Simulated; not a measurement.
# The potential across Fe(100)-p(2x2)-C, hollow site

A slab of Fe(100)-p(2x2)-C, hollow site between vacuum on both sides (PBE-D3(BJ), 10 × 10 k-points in the plane). The curve is the electrostatic potential energy of an electron, averaged over planes parallel to the surface; zero is the Fermi level.

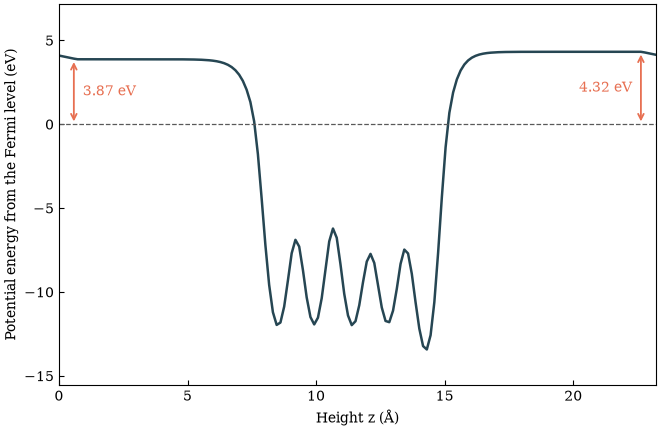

Away from the slab the potential is flat, and its height above the Fermi level is the work function: 4.32 eV on the upper face and 3.87 eV on the lower one. The difference of 0.45 eV is the step that the slab's dipole makes between its two sides. The kink at the cell's edge is the counter-step of the dipole correction. Near the atoms the curve depends on how their cores are smoothed; only its flat parts count here. With so few layers the work function can still change by about a tenth of an eV as the slab grows.

Unless a measurement is named, the values are calculated.

Measured cost: 17 min on 4 threads of Arm Neoverse V1, shared host (SCF and DOS, PBE-D3(BJ), spin-polarised, Fe20C, 21 atoms, k-mesh 10×10×1, cutoff 420 eV).
